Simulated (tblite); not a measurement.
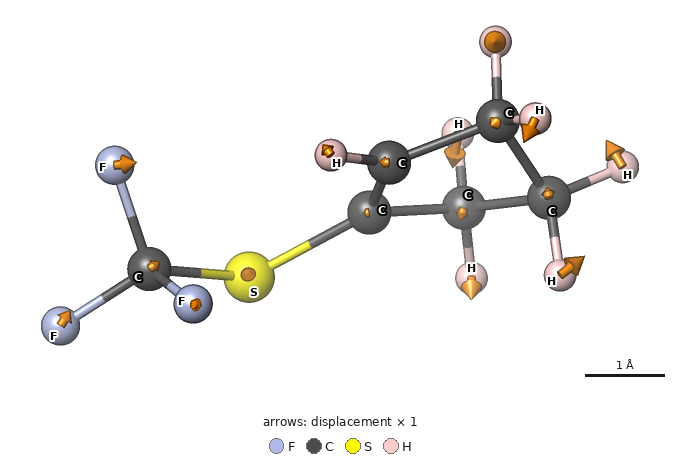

This is a relaxation of C$_{6}$H$_{7}$F$_{3}$S. The starting structure is drawn; orange arrows show the displacements, at their true length. The two geometries are superimposed by the best rigid fit.

Style: ball-and-stick. Shown from a free direction.

All numbers below come from tblite, GFN2-xTB geometry optimisation, gas phase. 

> What happened in the run?

The largest move after the best rigid fit is that of an H atom, 0.54 Å. Largest moves by element: H 0.54 Å, F 0.32 Å, S 0.21 Å, C 0.18 Å. Some distances before and after: C–F 1.409 → 1.336 Å, C–F 1.376 → 1.334 Å, C–S 1.803 → 1.769 Å, C–C 1.507 → 1.536 Å. Among the angles between lasting bonds that change: C–S–C 112.8° → 100.8°, S–C–C 123.7° → 116.9°, H–C–H 114.5° → 107.8°. Among other motions, torsion angles change about C–C by about 25°, C–C by about 25°. Over 58 geometry steps the energy falls by 63.8 kJ/mol.
